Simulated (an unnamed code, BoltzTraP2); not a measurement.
## Strain and the band edges of RbCuCl2 (invented, CuAu-ordered zincblende type)

Wanted: volume and shear deformation potentials of RbCuCl2 (invented, CuAu-ordered zincblende type), with elastic constants from the same runs. The cell was relaxed beforehand at this level; its volume lies 13.9 % under that of the starting entry.

Calculated with the unnamed code; DFT PBEsol, scalar-relativistic, plane waves, PAW.

## (1) The structure

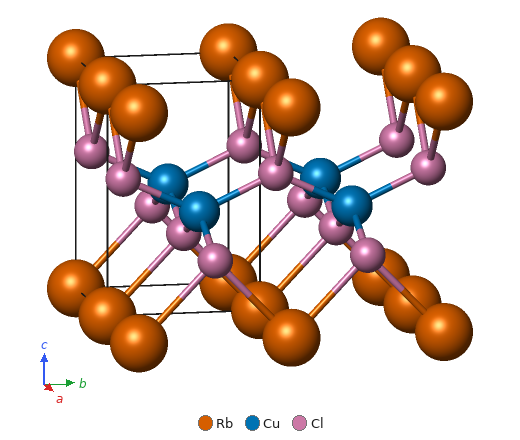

The cell as given, slightly off an axis (rubidium orange, copper blue, chlorine pink). 2×2×1 cells are drawn. Some periodic images of atoms are drawn too.

## (2) Tight relaxation

The runs that follow take small differences, which need a base closer to rest than an ordinary relaxation gives.

Input file input.yaml:

```yaml
crystal:
  lattice:
    - [4.2567489841, 0.0, 0.0]
    - [0.0, 4.2567489841, 0.0]
    - [0.0, 0.0, 6.4011601344]
  atoms:
    - { symbol: Rb, position: [0.0, 0.0, 0.0] }
    - { symbol: Cu, position: [0.5, 0.5, 0.5] }
    - { symbol: Cl, position: [0.0, 0.5, 0.3461720295] }
    - { symbol: Cl, position: [0.5, 0.0, 0.6538279705] }
kpoints:
  mp_grid: { grid: [6, 6, 4] }
hamiltonian:
  xc: pbesol
scf:
  occupations: { method: fixed }
output:
  forces: true
  stress: true
  eigenvalues: true
  write_density: true
  write_potential: true
  elf: true
  volumetric_format: npy
relax:
  adjacent_minimum: "off"
  f_tol: 0.001
  max_steps: 60
  cell: { stress_tol: 0.01 }
```

The run is started by

```console
$ dft run input.yaml --threads 2 --pin off --max-ram 5120MiB --backend cpu --events-out ev --progress --plain --runs-dir out
```

Numbers of over 12 decimals in the logs are rounded to 6 here.

Output:

```text
Engine: dft, x86_64-unknown-linux-gnu
Pseudopotentials: kind: paw
Pseudopotential: Rb, paw, valence charge 9, recommended cutoff 420 eV (normal), Rb.paw
Pseudopotential: Cu, paw, valence charge 19, recommended cutoff 420 eV (normal), Cu.paw
Pseudopotential: Cl, paw, valence charge 7, recommended cutoff 420 eV (normal), Cl.paw
Functional definition: PBEsol
  exchange = pbesol_x
[...]
F+E_penalty+E_count = -11931.51409313 eV   max|allowed force component| = 1.828e-4 eV/Å   (the final SCF, on the basis selected at the relaxed cell)
  cell:  # Å, volume = 116.1084 Å³
    - [4.258455, 0.0, 0]
    - [0.0, 4.258455, 0.0]
    - [0, 0.0, 6.402648]
  atoms:
    - { symbol: Rb, position: [0, 0.0, 0] }
    - { symbol: Cu, position: [0.500000, 0.500000, 0.500000] }
    - { symbol: Cl, position: [0, 0.500000, 0.346070] }
    - { symbol: Cl, position: [0.500000, 0.0, 0.653930] }
[key lines of the parts left out:]
SCF converged after 7 iterations
Free energy (F): -11931.514093 eV
Fermi energy:    4.512749 eV
P = ⅓ Tr σ = 0.0000 GPa (0.000 kbar)
```

Run time: 6.9 s. Hardware: 2 threads of AMD EPYC 9R45, shared host; peak memory 0.47 GiB.

Little changed from the start: no atom moved by 0.005 Å and no cell edge by 0.1 %.

This step gave:

```yaml
free_energy: -11931.5141 eV
pressure: 4.57e-5 GPa
energy_per_atom: -2982.8785 eV
volume_per_atom: 29.03 Å³
vbm_k: 0.1667, 0.1667, 0
cbm_k: 0, 0, 0
gap_on_the_ground_state_mesh: 1.138 eV
direct_gap_on_the_ground_state_mesh: 1.257 eV
```

## (3) Curvature at the band edges

Central differences along 13 directions give the curvature at each extremum. Two step lengths are used, which the caption names.

Input file input.yaml:

```yaml
crystal:
  lattice:
    - [4.2584552689, 0.0, 0.0]
    - [0.0, 4.2584552689, 0.0]
    - [0.0, 0.0, 6.4026477904]
  atoms:
    - { symbol: Rb, position: [0.0, 0.0, 0.0] }
    - { symbol: Cu, position: [0.5, 0.5, 0.5] }
    - { symbol: Cl, position: [0.0, 0.5, 0.3460699535] }
    - { symbol: Cl, position: [0.5, 0.0, 0.6539300465] }
kpoints:
  mp_grid: { grid: [6, 6, 4] }
hamiltonian:
  xc: pbesol
scf:
  occupations: { method: gaussian, width: 0.01 }
  n_extra_bands: 10
output:
  eigenvalues: true
  eigenstates:
    kpoints:
      - [0.0, 0.0, 0.0]
      - [0.005422034, 0.0, 0.0]
      - [0.0, 0.005422034, 0.0]
      - [0.0, 0.0, 0.008152104]
      - [0.003833957, 0.003833957, 0.0]
      - [0.003833957, -0.003833957, 0.0]
      - [0.003833957, 0.0, 0.005764408]
      - [0.003833957, 0.0, -0.005764408]
      [... 151 more points cut here ...]
checkpoint:
  read: start.run
  write: ck
  compress: false
  write_wavefunctions: false
  write_every: 100000
```

Output:

```text
Warning: checkpoint.read: basis.xc_grid differs: saved 2, current 1 (points along each axis for each point of the dense box; where the key is left out runs that use forces, runs that use the stress, dielectric runs by a finite field, finite-displacement phonons, runs of phonons.displacement_patterns under a GGA or a meta-GGA, phonons by method: dfpt, dielectric runs by the response, runs on support functions, runs on [...]
[...]
--- Band table (eV; the first three rows and the last of 30) ---
  k-point 0: bands = [... 17 lower, 3.5845, 4.2688, 4.2688, 4.3933, 5.6507, 7.6344, 9.1435, 9.3565, ... 6 higher]
  k-point 1: bands = [... 17 lower, 3.5729, 4.2819, 4.2819, 4.3334, 6.1024, 7.7427, 8.7726, 9.6625, ... 6 higher]
  k-point 2: bands = [... 17 lower, 3.5629, 4.2931, 4.2952, 4.2952, 7.0228, 7.1153, 8.9570, 9.6429, ... 6 higher]
  k-point 29: bands = [... 17 lower, 3.3461, 3.3461, 3.9420, 4.0300, 8.3414, 8.8863, 8.8863, 10.8123, ... 6 higher]
[key lines of the parts left out:]
SCF converged after 3 iterations
Free energy (F): -11931.514108 eV
Fermi energy:    5.081786 eV
```

It took 8.2 s on 2 threads; peak memory 0.59 GiB.

Numbers from this step:

* gap: 1.133 eV
* least direct gap at the extrema: 1.257 eV

Principal masses from central differences at 0.008 and 0.03 1/Å; none where several bands meet, where no mass tensor could be fitted or where the gap at the point is too small for a parabola. Band extrema:

| band | point | k1 | k2 | k3 | valleys in the zone | degeneracy | E - E_VBM (eV) | direct gap there (eV) | m1 (m_e) | m2 (m_e) | m3 (m_e) | DOS mass of one valley (m_e) | conductivity mass (m_e) | non-parabolicity (1/eV) |
| --- | --- | --- | --- | --- | --- | --- | --- | --- | --- | --- | --- | --- | --- | --- |
| conduction | Γ | 0 | 0 | 0 | 1 | 1 | 1.133 | 1.257 | 0.381 | 0.381 | 0.448 | 0.402 | 0.401 | - |
| valence | Γ-M 0.28 | 0.1424 | 0.1424 | 0 | 4 | 1 | 0 | 1.869 | 1.91 | 3.48 | 18.2 | 4.95 | 3.47 | - |
| valence | A | -0.5 | -0.5 | -0.5 | 1 | 1 | -0.4881 | 4.311 | 4.9 | 4.9 | 6.32 | 5.33 | 5.3 | - |

The refined gap is 1.133 eV, 5 meV under the value on the ground-state mesh, which misses an extremum.

## (4) Strained cell: uniform, +0.5 %

Uniform scaling of the cell gives the volume potentials and the stiffness against it.

The cell differs from the one that the last finished run ended in (a 4.258 → 4.280 Å, b 4.258 → 4.280 Å, c 6.403 → 6.435 Å).

Input file input.yaml:

```yaml
crystal:
  lattice:
    - [4.2797475452, 0.0, 0.0]
    - [0.0, 4.2797475452, 0.0]
    - [0.0, 0.0, 6.4346610293]
  atoms:
    - { symbol: Rb, position: [0.0, 0.0, 0.0] }
    - { symbol: Cu, position: [0.5, 0.5, 0.5] }
    - { symbol: Cl, position: [0.0, 0.5, 0.3460699535] }
    - { symbol: Cl, position: [0.5, 0.0, 0.6539300465] }
kpoints:
  mp_grid: { grid: [6, 6, 4] }
hamiltonian:
  xc: pbesol
scf:
  occupations: { method: gaussian, width: 0.01 }
  n_extra_bands: 7
output:
  forces: true
  stress: true
  eigenvalues: true
  eigenstates:
    kpoints:
      - [0.0, 0.0, 0.0]
      - [-0.142365782, -0.142365782, 0.0]
      - [-0.142365782, 0.142365782, 0.0]
  write_potential: true
  volumetric_format: npy
relax:
  adjacent_minimum: "off"
  f_tol: 0.002
  max_steps: 30
```

Output:

```text
[...]
k-point 29: bands = [... 17 lower, 3.2498, 3.2498, 3.8424, 3.9154, 8.2014, 8.7568, 8.7568, 10.6121, ... 3 higher]
--- Relaxed structure (3 steps of the walk, 3 accepted, 0 SCFs on fresh bases) ---
  F+E_penalty+E_count = -11931.51189281 eV   max|allowed force component| = 4.130e-5 eV/Å
  atoms:
    - { symbol: Rb, position: [0, 0.0, 0.0] }
    - { symbol: Cu, position: [0.5, 0.5, 0.5] }
    - { symbol: Cl, position: [0, 0.5, 0.346622] }
    - { symbol: Cl, position: [0.5, 0.0, 0.653378] }
[key lines of the parts left out:]
SCF converged after 6 iterations
Free energy (F): -11931.511893 eV
Fermi energy:    4.945750 eV
P = ⅓ Tr σ = -0.3969 GPa (-3.969 kbar)
```

Elapsed: 5.2 s, on 2 threads; peak memory 0.48 GiB.

No atom moved by 0.005 Å in the relaxation.

From the run's Fermi level; bands 1 to 21 are filled. Levels at the listed points:

| k1 | k2 | k3 | band 19 (eV) | band 20 (eV) | band 21 (eV) | band 22 (eV) | band 23 (eV) | band 24 (eV) |
| --- | --- | --- | --- | --- | --- | --- | --- | --- |
| 0 | 0 | 0 | -0.8012 | -0.8012 | -0.6789 | 0.5572 | 2.581 | 4.006 |
| -0.1424 | -0.1424 | 0 | -1.132 | -1.002 | -0.5531 | 1.286 | 3.067 | 4.156 |
| -0.1424 | 0.1424 | 0 | -1.132 | -1.002 | -0.5531 | 1.286 | 3.067 | 4.156 |

The pressure is -0.40 GPa.

## (5) Strained cell: uniform, -0.5 %

The same strain reversed: the difference of the two runs gives the linear term.

The cell differs from the one that the last finished run ended in (a 4.280 → 4.237 Å, b 4.280 → 4.237 Å, c 6.435 → 6.371 Å).

Changes to input.yaml since step 4:

```diff
@@ -2,5 +2,5 @@
   lattice:
-    - [4.2797475452, 0.0, 0.0]
-    - [0.0, 4.2797475452, 0.0]
-    - [0.0, 0.0, 6.4346610293]
+    - [4.2371629925, 0.0, 0.0]
+    - [0.0, 4.2371629925, 0.0]
+    - [0.0, 0.0, 6.3706345514]
   atoms:
```

Output:

```text
[...]
Crystal: 4 atoms, lattice volume = 114.376 Å³
Basis set: ecut = 420 eV, 2221 PW (Γ), exchange–correlation on 60×60×90 points (8 copies of the dense FFT grid, shifted against one another)
Bands: 28, of which v1, the nominal top of the filled ones, is band 21 counted from 1 (20 counted from 0)
Symmetry: 8 space group operations
[...]
--- Relaxed structure (3 steps of the walk, 3 accepted, 0 SCFs on fresh bases) ---
  F+E_penalty+E_count = -11931.51180505 eV   max|allowed force component| = 9.168e-5 eV/Å
  atoms:
    - { symbol: Rb, position: [0, 0.0, 0] }
    - { symbol: Cu, position: [0.500000, 0.500000, 0.500000] }
    - { symbol: Cl, position: [0, 0.500000, 0.345528] }
    - { symbol: Cl, position: [0.500000, 0.0, 0.654472] }
[key lines of the parts left out:]
SCF converged after 6 iterations
Free energy (F): -11931.511805 eV
Fermi energy:    5.220460 eV
P = ⅓ Tr σ = 0.4297 GPa (4.297 kbar)
```

Run time: 5 s. Hardware: 2 threads; peak memory 0.47 GiB.

Hardly anything moved in the relaxation; the energy changed by under 0.2 meV an atom.

From the run's Fermi level; bands 1 to 21 are filled. Levels at the listed points:

| k1 | k2 | k3 | band 19 (eV) | band 20 (eV) | band 21 (eV) | band 22 (eV) | band 23 (eV) | band 24 (eV) |
| --- | --- | --- | --- | --- | --- | --- | --- | --- |
| 0 | 0 | 0 | -0.825 | -0.825 | -0.6981 | 0.5808 | 2.524 | 4.115 |
| -0.1424 | -0.1424 | 0 | -1.172 | -1.033 | -0.5746 | 1.326 | 3.039 | 4.255 |
| -0.1424 | 0.1424 | 0 | -1.172 | -1.033 | -0.5746 | 1.326 | 3.039 | 4.255 |

The pressure is 0.43 GPa.

## (6) Strained cell: along x, +0.5 %

A stretch along x gives the potentials and stresses for that axis.

The cell differs from the one that the last finished run ended in (a 4.237 → 4.280 Å, b 4.237 → 4.258 Å, c 6.371 → 6.403 Å).

Changes to input.yaml since step 5:

```diff
@@ -2,5 +2,5 @@
   lattice:
-    - [4.2371629925, 0.0, 0.0]
-    - [0.0, 4.2371629925, 0.0]
-    - [0.0, 0.0, 6.3706345514]
+    - [4.2797475452, 0.0, 0.0]
+    - [0.0, 4.2584552689, 0.0]
+    - [0.0, 0.0, 6.4026477904]
   atoms:
```

Output:

```text
[...]
Crystal: 4 atoms, lattice volume = 116.689 Å³
Basis set: ecut = 420 eV, 2265 PW (Γ), exchange–correlation on 60×60×90 points (8 copies of the dense FFT grid, shifted against one another)
Bands: 28, of which v1, the nominal top of the filled ones, is band 21 counted from 1 (20 counted from 0)
Symmetry: 4 space group operations
[...]
k-point 47: bands = [... 17 lower, 3.3091, 3.3124, 3.9093, 3.9886, 8.2982, 8.8403, 8.8526, 10.7501, ... 3 higher]
--- Relaxed structure (4 steps of the walk, 4 accepted, 0 SCFs on fresh bases) ---
  F+E_penalty+E_count = -11931.51376317 eV   max|allowed force component| = 1.226e-4 eV/Å
  atoms:
    - { symbol: Rb, position: [0.0, 0.0, -0.000478231] }
    - { symbol: Cu, position: [0.5, 0.5, 0.499873] }
    - { symbol: Cl, position: [0.0, 0.5, 0.346821] }
    - { symbol: Cl, position: [0.5, 0.0, 0.653784] }
[key lines of the parts left out:]
SCF converged after 6 iterations
Free energy (F): -11931.513763 eV
Fermi energy:    5.035086 eV
P = ⅓ Tr σ = -0.1310 GPa (-1.310 kbar)
```

Wall time 9.3 s (2 threads); peak memory 0.51 GiB.

No atom moved by 0.005 Å in the relaxation.

From the run's Fermi level; bands 1 to 21 are filled. Levels at the listed points:

| k1 | k2 | k3 | band 19 (eV) | band 20 (eV) | band 21 (eV) | band 22 (eV) | band 23 (eV) | band 24 (eV) |
| --- | --- | --- | --- | --- | --- | --- | --- | --- |
| 0 | 0 | 0 | -0.8194 | -0.809 | -0.6892 | 0.5648 | 2.565 | 4.048 |
| -0.1424 | -0.1424 | 0 | -1.151 | -1.018 | -0.5607 | 1.298 | 3.057 | 4.193 |
| -0.1424 | 0.1424 | 0 | -1.151 | -1.018 | -0.5607 | 1.298 | 3.057 | 4.193 |

## (7) Strained cell: along x, -0.5 %

The same strain reversed: the difference of the two runs gives the linear term.

The cell differs from the one that the last finished run ended in (a 4.280 → 4.237 Å).

Changes to input.yaml since step 6:

```diff
@@ -2,3 +2,3 @@
   lattice:
-    - [4.2797475452, 0.0, 0.0]
+    - [4.2371629925, 0.0, 0.0]
     - [0.0, 4.2584552689, 0.0]
```

Output:

```text
[...]
Crystal: 4 atoms, lattice volume = 115.528 Å³
Basis set: ecut = 420 eV, 2229 PW (Γ), exchange–correlation on 60×60×90 points (8 copies of the dense FFT grid, shifted against one another)
Bands: 28, of which v1, the nominal top of the filled ones, is band 21 counted from 1 (20 counted from 0)
Symmetry: 4 space group operations
[...]
--- Relaxed structure (4 steps of the walk, 4 accepted, 0 SCFs on fresh bases) ---
  F+E_penalty+E_count = -11931.51374281 eV   max|allowed force component| = 2.358e-4 eV/Å
  atoms:
    - { symbol: Rb, position: [1.1587652845268967e-19, 0.0, 0.000460479] }
    - { symbol: Cu, position: [0.500000, 0.500000, 0.500196] }
    - { symbol: Cl, position: [-1.938200326026355e-19, 0.500000, 0.345300] }
    - { symbol: Cl, position: [0.500000, 0.0, 0.654044] }
[key lines of the parts left out:]
SCF converged after 6 iterations
Free energy (F): -11931.513743 eV
Fermi energy:    5.128654 eV
P = ⅓ Tr σ = 0.1350 GPa (1.350 kbar)
```

The job ended after 10 s (2 threads; peak memory 0.52 GiB; 20 s of CPU time).

Hardly anything moved in the relaxation; the energy changed by under 0.2 meV an atom.

From the run's Fermi level; bands 1 to 21 are filled. Levels at the listed points:

| k1 | k2 | k3 | band 19 (eV) | band 20 (eV) | band 21 (eV) | band 22 (eV) | band 23 (eV) | band 24 (eV) |
| --- | --- | --- | --- | --- | --- | --- | --- | --- |
| 0 | 0 | 0 | -0.8169 | -0.806 | -0.6877 | 0.573 | 2.541 | 4.075 |
| -0.1424 | -0.1424 | 0 | -1.152 | -1.017 | -0.5668 | 1.313 | 3.049 | 4.219 |
| -0.1424 | 0.1424 | 0 | -1.152 | -1.017 | -0.5668 | 1.313 | 3.049 | 4.219 |

## (8) Strained cell: along z, +0.5 %

A stretch along z gives the potentials and stresses for that axis.

The cell differs from the one that the last finished run ended in (a 4.237 → 4.258 Å, c 6.403 → 6.435 Å).

Changes to input.yaml since step 7:

```diff
@@ -2,5 +2,5 @@
   lattice:
-    - [4.2371629925, 0.0, 0.0]
+    - [4.2584552689, 0.0, 0.0]
     - [0.0, 4.2584552689, 0.0]
-    - [0.0, 0.0, 6.4026477904]
+    - [0.0, 0.0, 6.4346610293]
   atoms:
```

Output:

```text
[...]
Crystal: 4 atoms, lattice volume = 116.689 Å³
Basis set: ecut = 420 eV, 2261 PW (Γ), exchange–correlation on 60×60×90 points (8 copies of the dense FFT grid, shifted against one another)
Bands: 28, of which v1, the nominal top of the filled ones, is band 21 counted from 1 (20 counted from 0)
Symmetry: 8 space group operations
[...]
k-point 29: bands = [... 17 lower, 3.3203, 3.3203, 3.9078, 3.9975, 8.2862, 8.8357, 8.8357, 10.7356, ... 3 higher]
--- Relaxed structure (3 steps of the walk, 3 accepted, 0 SCFs on fresh bases) ---
  F+E_penalty+E_count = -11931.51376791 eV   max|allowed force component| = 4.268e-5 eV/Å
  atoms:
    - { symbol: Rb, position: [0, 0.0, 0] }
    - { symbol: Cu, position: [0.5, 0.5, 0.5] }
    - { symbol: Cl, position: [0, 0.5, 0.345737] }
    - { symbol: Cl, position: [0.5, 0.0, 0.654263] }
[key lines of the parts left out:]
SCF converged after 5 iterations
Free energy (F): -11931.513768 eV
Fermi energy:    5.038183 eV
P = ⅓ Tr σ = -0.1448 GPa (-1.448 kbar)
```

Run time: 4.8 s. Hardware: 2 threads; peak memory 0.47 GiB; 9.2 s of CPU time.

(Part 1 of 2 ends here.)

[Launcher and loader lines and one remark on files are left out of these logs.]

[Logs are printed without paths, hosts, clocks, repeated set-up lines and the standing remarks that a program may print on its own settings, such as how far it seeks lower states.]

[Hosts, paths, dates, database ids (printed as entryN), source tags and the programs' standing remarks are cut or masked in the printed files.]
